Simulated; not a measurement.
```sh
dft run in.yaml --threads 4 --pin off --events-out ev --progress --plain --max-ram 9574MiB
```

```yaml
crystal:
  periodic: [false, false, false]
  atoms:
    - {symbol: B, position_ang: [-0.412795, -1.637436, 0.769333]}
    - {symbol: F, position_ang: [-1.185616, -1.922800, -0.253360]}
    - {symbol: F, position_ang: [-0.948214, -1.014062, 1.793695]}
    - {symbol: H, position_ang: [0.740559, -1.935409, 0.767851]}
basis:
  gaussian: {orbitals: def2-TZVP}
hamiltonian: {xc: pbe0, dispersion: d4}
phonons: {temperatures: {t_min: 298.15, t_max: 900, t_step: 200}}
```

What structure does this define?

The molecule is BF₂H. This geometry has C2v symmetry. All atoms lie on one plane. Coordination: 1 B trigonal planar.

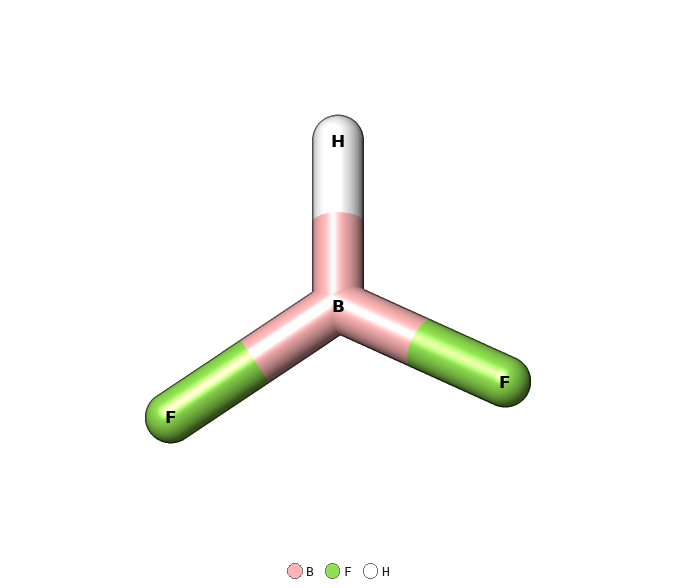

Run time: the PBE0-D4/def2-TZVP vibrational analysis behind this (4 atoms in its input) took 4.9 s (wall time) on 4 threads of Arm Neoverse V1. The host was shared, and the program was a development build.
